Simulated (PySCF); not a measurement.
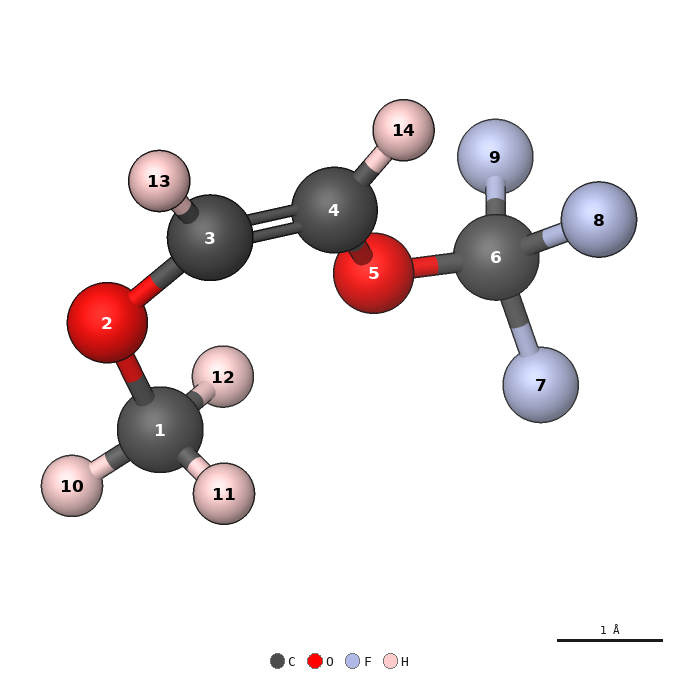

The view is orthographic, and the bar gives the scale. Geometry: a frame of a GFN2-xTB molecular-dynamics simulation, not a minimum.

Write Cartesian coordinates in Å in the frame of the picture: x to the right, y up, z towards the viewer, origin at the mean of the atomic positions.

```xyz
14
C4H5F3O2
C   -1.48  -1.27  -0.06
O   -1.99  -0.25   0.77
C   -1.00   0.57   1.31
C    0.19   0.84   0.75
O    0.57   0.23  -0.44
C    1.75   0.38  -1.00
F    2.18  -0.84  -1.50
F    2.73   0.75  -0.18
F    1.74   1.35  -1.95
H   -2.33  -1.81  -0.44
H   -0.87  -1.89   0.49
H   -0.88  -0.76  -0.85
H   -1.49   1.12   2.03
H    0.86   1.60   1.08
```

Cost: the PBE0/pcSseg-1 NMR shielding run behind this (14 atoms in its input) needed 64 s on one thread (processor not recorded).
